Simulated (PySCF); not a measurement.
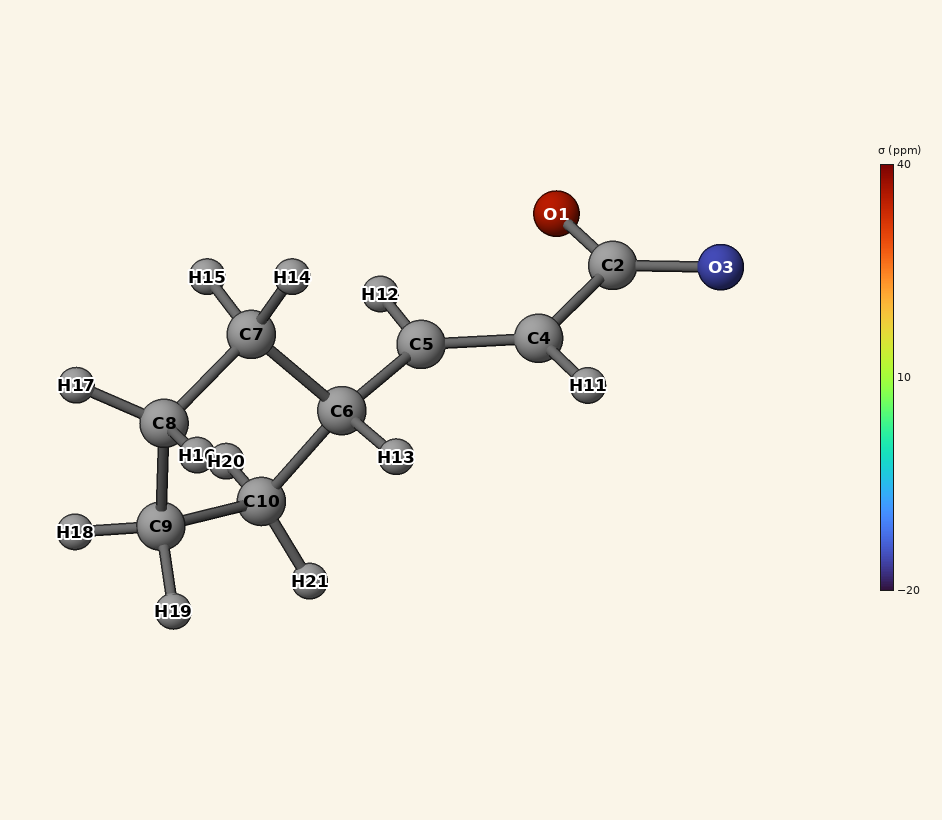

Atoms are coloured by their isotropic NMR shieldings (O only, the others grey). The species has charge −1 and is a spin singlet. The computed structure is the end point of a PBE0-D3(BJ)/def2-SVP optimisation. No frequency run is at hand to confirm it as a minimum. Level of theory: GIAO PBE0/pcSseg-1 NMR shielding, non-relativistic, IEF-PCM cyclohexane (PySCF 2.14.0).

Give the isotropic NMR shieldings of the O atoms atom by atom.

| atom | σ (ppm) |
| --- | --- |
| O1 | 35.3 |
| O3 | −15.3 |

Cost: the PBE0/pcSseg-1 NMR shielding run behind this (21 atoms in its input) took 76 s on one thread (processor not recorded).
